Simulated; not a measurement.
# States layer by layer in Na/Hf(0001)

The density of states of Na/Hf(0001), projected onto the atoms of each layer (PBE, 6 × 6 k-points in the plane). Symbols along the top name the layers, the dashed line is the Fermi level. The brightest or darkest 1 % of values share one colour.

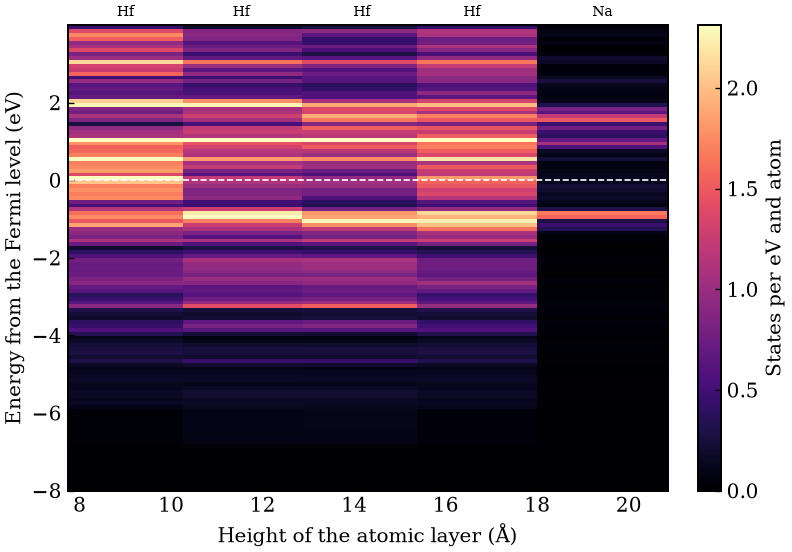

The filled Na states in this window gather around −0.9 eV: 83 % of them lie within 0.75 eV of it. Within 1 eV of the Fermi level the Hf layer at 9.0 Å has the most states, 1.66 per eV and atom, and the Na layer at 19.4 Å (one atom a cell, where full layers have four) the fewest, 0.36. There is one Na atom to 35.5 Å² of surface. Na sits on the upper face alone, in fcc hollows; whether it would rather sit elsewhere isn't told here. The lower face is bare. Spin–orbit coupling is left out.

Values given without a source come from calculations.

Run time: 6.8 min on 4 threads of Arm Neoverse V1, shared host (relaxation of atoms and DOS, PBE, NaHf16, 17 atoms, k-mesh 6×6×1, cutoff 420 eV).
